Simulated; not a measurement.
**CH$_{5}$BOSi: density, localisation and related maps**

Input file:

```
crystal:
  periodic: [false, false, false]
  atoms:
    - { symbol: O, position_ang: [-0.6397, 0.7069, -1.7074] }
    - { symbol: Si, position_ang: [-0.2447, 0.7558, -0.0637] }
    - { symbol: B, position_ang: [1.138, -0.6932, 0.1867] }
    - { symbol: C, position_ang: [-0.2269, -0.8135, 0.7442] }
    - { symbol: H, position_ang: [-1.3499, 1.4749, -1.8171] }
    - { symbol: H, position_ang: [0.3485, 2.0002, 0.4943] }
    - { symbol: H, position_ang: [2.2805, -1.1316, 0.0338] }
    - { symbol: H, position_ang: [-0.86, -1.5798, 0.2152] }
    - { symbol: H, position_ang: [-0.3573, -0.766, 1.8968] }
basis:
  gaussian: { orbitals: def2-SVP }
hamiltonian:
  xc: b3lyp
relax:
  f_tol: 0.015
  max_steps: 40
output:
  orbitals: {}
```

Launched as:

```sh
dft run input.yaml --threads 1 --pin off --max-ram 2048MiB --backend cpu --events-out ev --progress --plain --runs-dir out
```

The fields are those of the relaxed geometry.

These are results of RKS B3LYP/def2-SVP, not measurements.

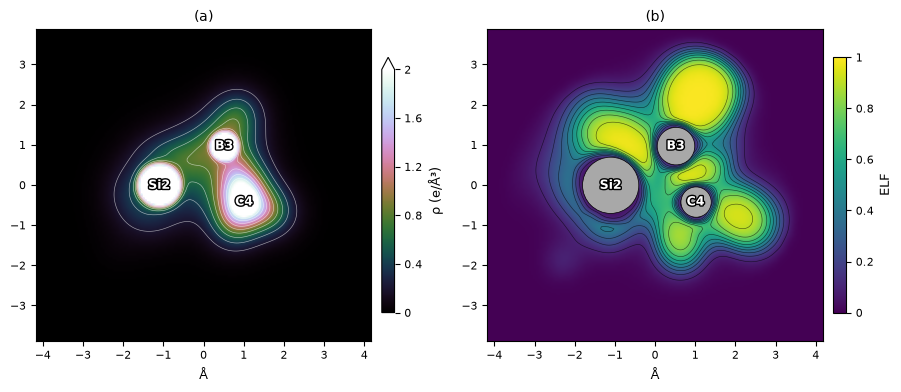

Figure 1. (a) total electron density; (b) ELF on the plane of atoms Si2, B3 and C4. Grey discs cover the atomic cores in the ELF map.

What do the fields say about this system?

Answer.
- The section cuts through Si, B and C sites.
- C–B (1.48 Å): ρ is about 1.6 e/Å³ halfway; the ELF peaks at about 0.95 between the atoms (a covalent bond).
- Si–B (1.90 Å): ρ at the midpoint is about 0.79 e/Å³; the ELF peaks at about 0.90 between the atoms; a shared electron pair.

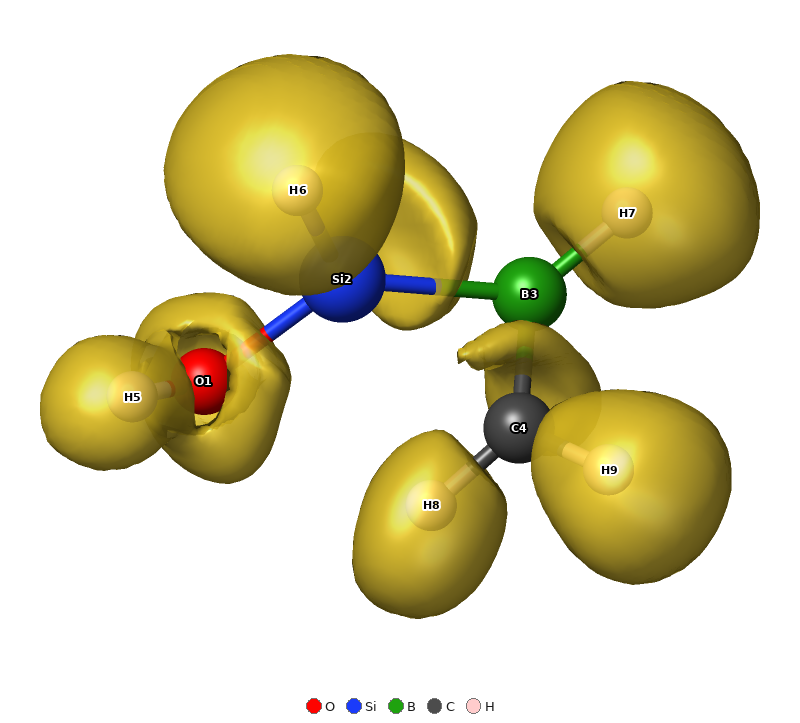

Figure 2. Isosurface of the ELF at 0.8 (yellow), seen across its widest extent. Only the valence region is drawn (cores and ρ < 0.01 e/Å³ removed).

Describe the localisation domains.

Answer. At this value the surface marks out one region between bonded B–C atoms (shared pairs), four regions around hydrogen nuclei, one region on Si in which the atom's valence shell and bonds are merged and one joined region spread over several atoms (H, O), in which their bonds and any lone pairs are merged.


 Si–O (1.67 Å): the ELF peaks at about 0.85 between the atoms; a polar covalent bond.

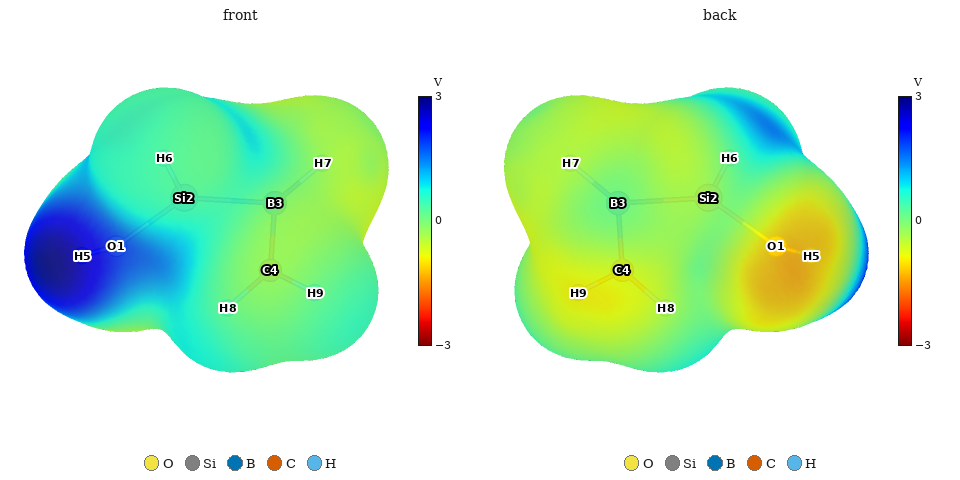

Figure 3. The molecular electrostatic potential painted on the density surface at 0.002 e/bohr³, seen from the front and from behind; the colour scale runs from red (negative) to blue (positive).

Which sites attract a positive test charge, and which a negative one?

Answer. A positive charge is drawn to the negative regions and a negative charge to the positive ones. The most negative region (about −1.3 V) lies over O1, the most positive (about +2.8 V) over H5. O1 is a likely acceptor of a hydrogen bond.

The B3LYP/def2-SVP relaxation behind this (9 atoms in its input) took 1.8 min (wall time) on one thread of Arm Neoverse N1, with a peak memory of 0.16 GiB. The host was shared, so the time is rough. The program was a development build.
